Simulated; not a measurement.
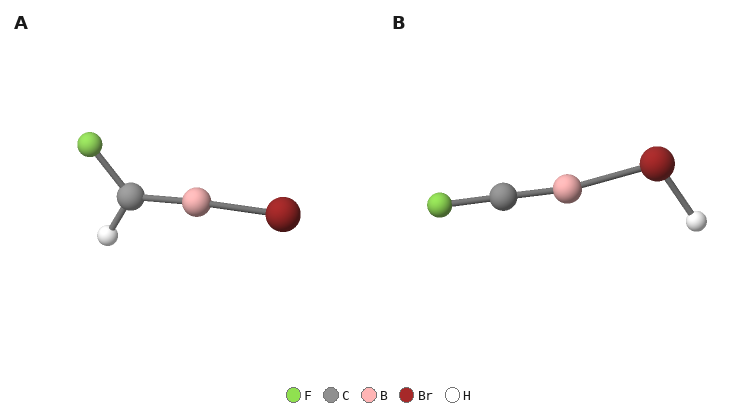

2 stationary structures of one formula. Geometries: PBE0-D4/def2-TZVP. Electronic energies: RHF-CCSD(T) (frozen core)/def2-TZVPP, without zero-point energy. No frequency run is at hand to confirm each as a minimum.

> Which is lowest in energy, and by how much?

A is lowest; B lies 89.7 kcal/mol above it.

Give E(B) − E(A) in kcal/mol at these levels too: PBE-D4/def2-TZVPP; PBE0-D4/def2-TZVPP; PBE0-D4/def2-TZVP; ωB97M-V/def2-TZVPP; B3LYP-D4/def2-TZVPP; r2SCAN-D4/def2-TZVPP; RHF-CCSD(T) (frozen core)/def2-TZVPP.

| level | E(B) − E(A) (kcal/mol) |
| --- | --- |
| PBE-D4/def2-TZVPP | +83.5 |
| PBE0-D4/def2-TZVPP | +89.6 |
| PBE0-D4/def2-TZVP | +89.7 |
| ωB97M-V/def2-TZVPP | +92.5 |
| B3LYP-D4/def2-TZVPP | +90.4 |
| r2SCAN-D4/def2-TZVPP | +89.0 |
| RHF-CCSD(T) (frozen core)/def2-TZVPP | +89.7 |

Time and hardware: 14 timed runs behind this (inputs of 5 atoms) needed 1.8 to 56 s of wall time each (median 4 s), on 2 threads of Arm Neoverse V1. The hosts were shared with other jobs. The program was a development build.
